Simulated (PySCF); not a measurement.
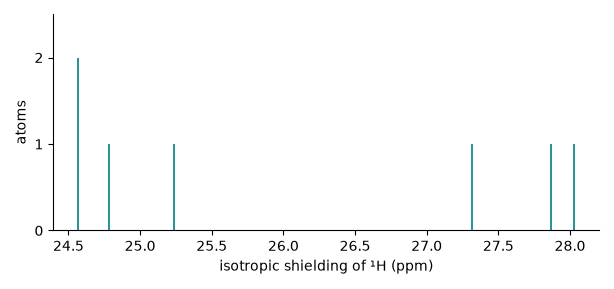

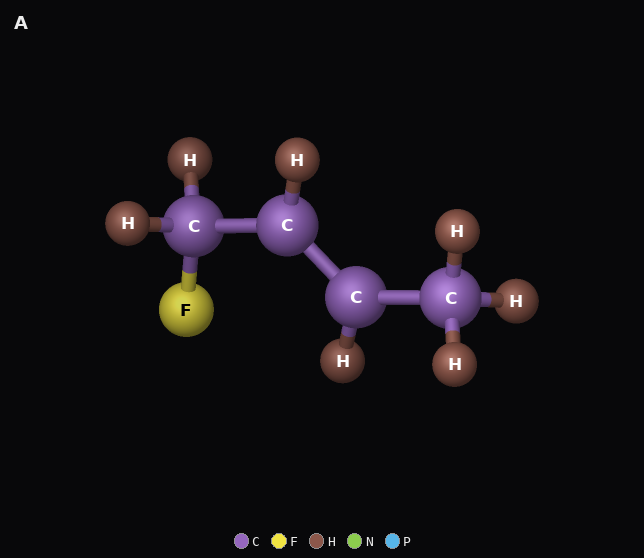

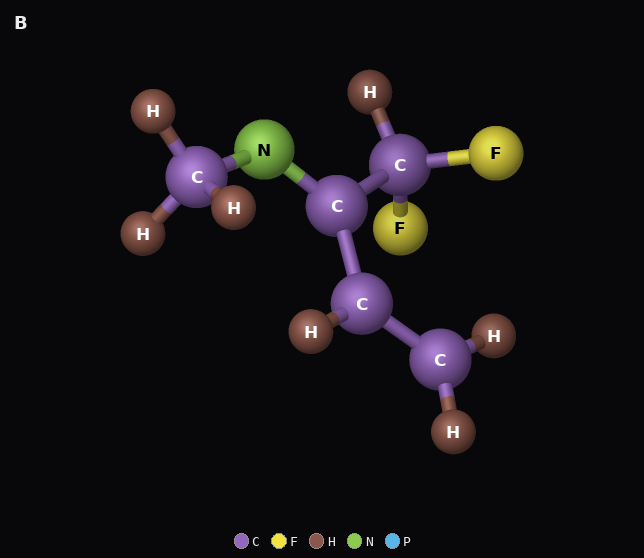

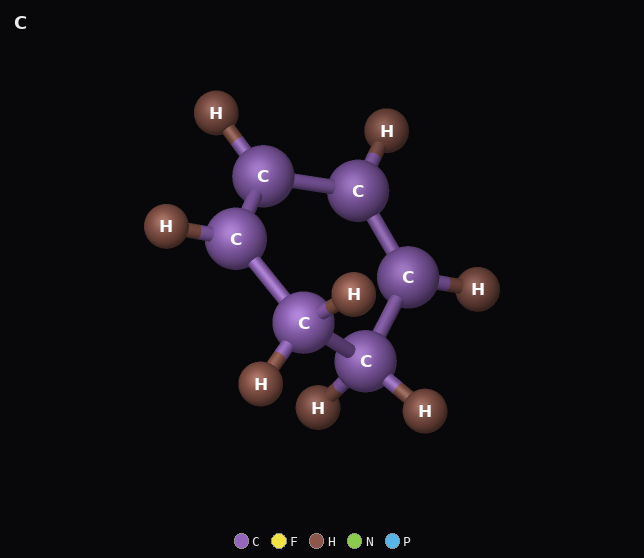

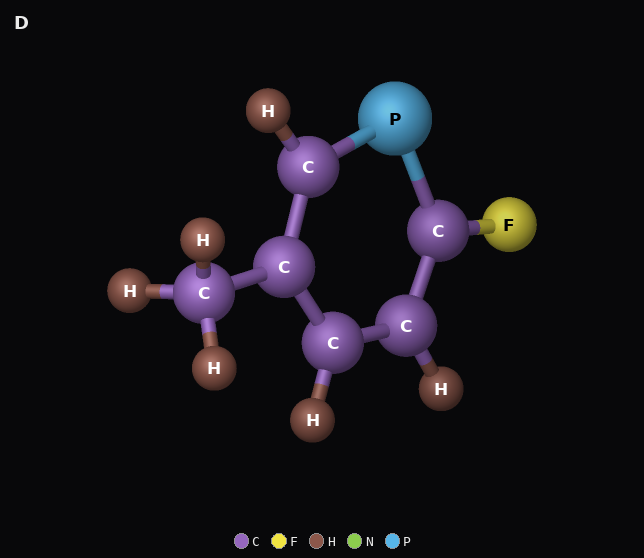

The sticks are computed shieldings of one of the molecules, for one fixed geometry (PBE0-D3(BJ)/def2-SVP) with near-equal lines merged to their mean. Low shielding means a high chemical shift. Method: GIAO PBE0/pcSseg-1 NMR shielding, non-relativistic, IEF-PCM chloroform (PySCF 2.14.0).

Match the spectrum to a structure.

Answer. B, `C=C/C(=N\C)C(F)F`. Its 7 H atoms give lines at 24.57 (2 atoms), 24.79, 25.24, 27.31, 27.87, 28.03 ppm.

Time and hardware: 4 timed runs behind this (PBE0/pcSseg-1 NMR shielding; inputs of 12 to 15 atoms) needed 7.9 to 21 s of wall time each, on one thread of Arm Neoverse V1. The hosts were shared with other jobs.
